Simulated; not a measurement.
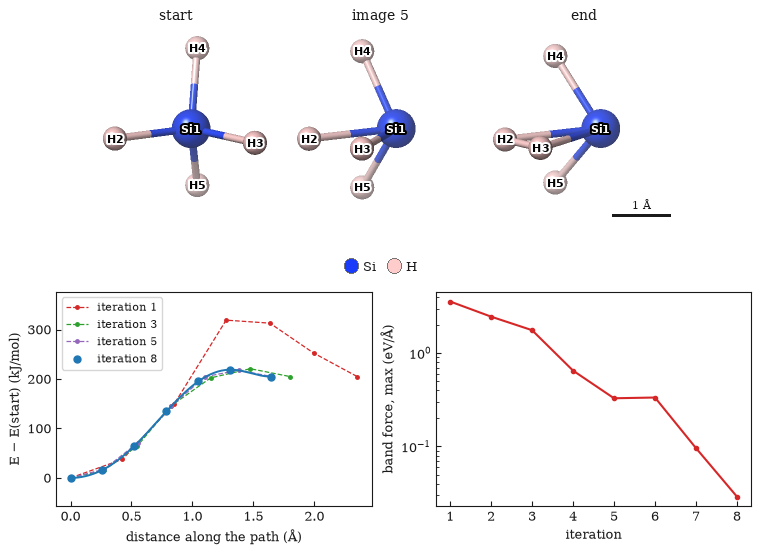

A nudged-elastic-band calculation for SiH₄. Images are numbered from 0 (start) to 6 (end). The plot follows the band through its iterations. A ball-and-stick model, seen from a free direction.

Level of theory: RKS revPBE-D4/def2-SVP.

Input
```yaml
crystal:
  periodic: [false, false, false]
  atoms:
    - { symbol: Si, position_ang: [0.24135, 0.0, 0.170786] }
    - { symbol: H, position_ang: [0.241299, 0.0, 1.674498] }
    - { symbol: H, position_ang: [1.659116, 0.0, -0.330297] }
    - { symbol: H, position_ang: [-0.467531, 1.227779, -0.330543] }
    - { symbol: H, position_ang: [-0.467531, -1.227779, -0.330543] }
basis:
  gaussian: { orbitals: def2-SVP }
hamiltonian:
  xc: revpbe
  dispersion: d4
neb:
  order_check: false
  images: 5
  f_tol: 0.03
  max_iterations: 60
  final_atoms:
    - { symbol: Si, position_ang: [0.2405165, -2.53e-06, -0.70471516] }
    - { symbol: H, position_ang: [0.69569916, -1.21e-05, 1.0780602] }
    - { symbol: H, position_ang: [1.40136698, 6.2e-06, 0.58852442] }
    - { symbol: H, position_ang: [-0.56543867, 1.13531471, -0.05399463] }
    - { symbol: H, position_ang: [-0.56544097, -1.13530629, -0.05397384] }
  initial_path:
    images:
      - { positions_ang: [[0.24135, 0.0, 0.170786], [0.241299, 0.0, 1.674498], [1.659116, 0.0, -0.330297], [-0.467531, 1.227779, -0.330543], [-0.467531, -1.227779, -0.330543]] }
      - { positions_ang: [[0.16089879, 0.0, 0.11385939], [0.49400905, 0.0, 1.55812582], [1.63364692, 0.0, -0.05324232], [-0.54092588, 1.21565267, -0.38242094], [-0.54092588, -1.21565267, -0.38242094]] }
      - { positions_ang: [[0.08044759, 0.0, 0.05693278], [0.7467191, 0.0, 1.44175364], [1.60817784, 0.0, 0.22381236], [-0.61432076, 1.20352633, -0.43429889], [-0.61432076, -1.20352633, -0.43429889]] }
      - { positions_ang: [[-3.62e-06, 0.0, 6.17e-06], [0.99942914, 0.0, 1.32538146], [1.58270876, 0.0, 0.50086704], [-0.68771564, 1.1914, -0.48617683], [-0.68771564, -1.1914, -0.48617683]] }
      - { positions_ang: [[0.08016975, -8.4e-07, -0.23490094], [0.89818581, -4.03e-06, 1.24294104], [1.5222615, 2.07e-06, 0.53008617], [-0.64695665, 1.1727049, -0.3421161], [-0.64695742, -1.1727021, -0.34210917]] }
      - { positions_ang: [[0.16034313, -1.69e-06, -0.46980805], [0.79694249, -8.07e-06, 1.16050062], [1.46181424, 4.14e-06, 0.5593053], [-0.60619766, 1.15400981, -0.19805536], [-0.60619919, -1.15400419, -0.1980415]] }
      - { positions_ang: [[0.2405165, -2.53e-06, -0.70471516], [0.69569916, -1.21e-05, 1.0780602], [1.40136698, 6.2e-06, 0.58852442], [-0.56543867, 1.13531471, -0.05399463], [-0.56544097, -1.13530629, -0.05397384]] }
```

Run as
```bash
dft run input.yaml --threads 1 --pin off --max-ram 2048MiB --backend cpu --events-out ev --progress --plain --runs-dir out
```

### Judge this run.

The result is final at these settings. The band converged in 8 iterations. The largest component of the band force went from 3.6 to 0.029 eV/Å. The climbing image converged on the top of the path. Its vibrational analysis gives one imaginary mode (999i cm⁻¹), as a transition state must have. The first iteration put the highest image at 319.0 kJ/mol. The highest point, image 5, lies 218.9 kJ/mol above the start and 14.1 kJ/mol above the end; the end is at +204.9 kJ/mol relative to the start.

Cost: 24 s on 1 thread of Intel(R) Xeon(R) Platinum 8259CL CPU @ 2.50GHz (Skylake/Cascade Lake), with other jobs on the host, peak memory 0.1 GiB.
